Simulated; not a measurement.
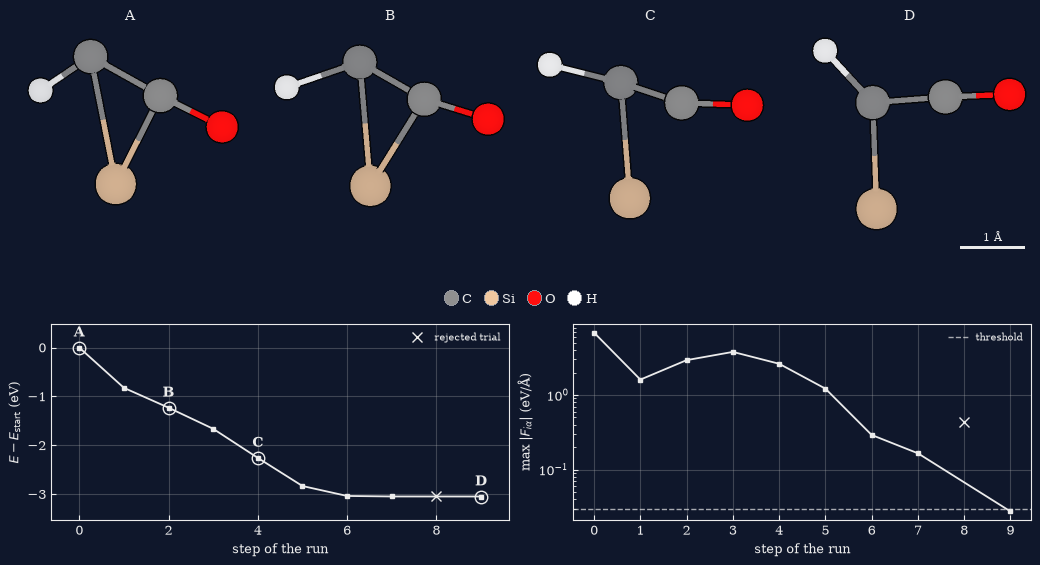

Frames of a relaxation of C₂HOSi (multiplicity 2), marked on the history of the run. A ball-and-stick model, seen at a tilt.



Level of theory: UKS PBE-D4/def2-SVP. Set-up: force threshold 0.03 eV/Å; at most 250 steps.

Describe the path.

Answer. The largest move after the best rigid fit is that of a C atom, 0.75 Å. Largest moves by element: C 0.75 Å, H 0.69 Å, Si 0.64 Å, O 0.59 Å. Near-neighbour distances that change, for instance: O–Si 2.362 → 3.460 Å, H–Si 1.885 → 2.716 Å, C–Si 1.860 → 2.544 Å, C–Si 2.124 → 1.845 Å. Bonds break, among them: C–Si (1.86 → 2.54 Å). Bond angles that change, for instance: Si–C–H 62.4° → 132.4°, Si–C–C 60.1° → 104.8°. The energy falls by 3.047 eV in 8 accepted moves (9 points after the start). Largest force component: 6.9 eV/Å at the start, 0.027 eV/Å at the end. The line search rejected the trial step at point 8 of the run, counted from 0. From step 0 to 2: the H atom moves most (0.34 Å), energy −1.230 eV. From step 2 to 4: the H atom moves most (0.39 Å), energy −1.027 eV. From step 4 to 9: a C atom moves most (0.42 Å), energy −0.790 eV.

```
step  E − E(0), eV  largest force component, eV/Å      note
   0        0.0000                         6.8607          
   1       -0.8237                         1.6095          
   2       -1.2303                         2.9379          
   3       -1.6624                         3.7889          
   4       -2.2573                         2.6260          
   5       -2.8331                         1.2176          
   6       -3.0363                         0.2911          
   7       -3.0469                         0.1652          
   8       -3.0444                         0.4337  rejected
   9       -3.0474                         0.0274
```

The run behind this (5 atoms in its input) took 14 s of wall time on 2 threads of Intel Xeon 6975P-C. Launch command: `dft run in.yaml --threads 2 --pin off --events-out ev --progress --plain --max-ram 4352MiB`. The host was shared, so the time is rough. The program was a development build.
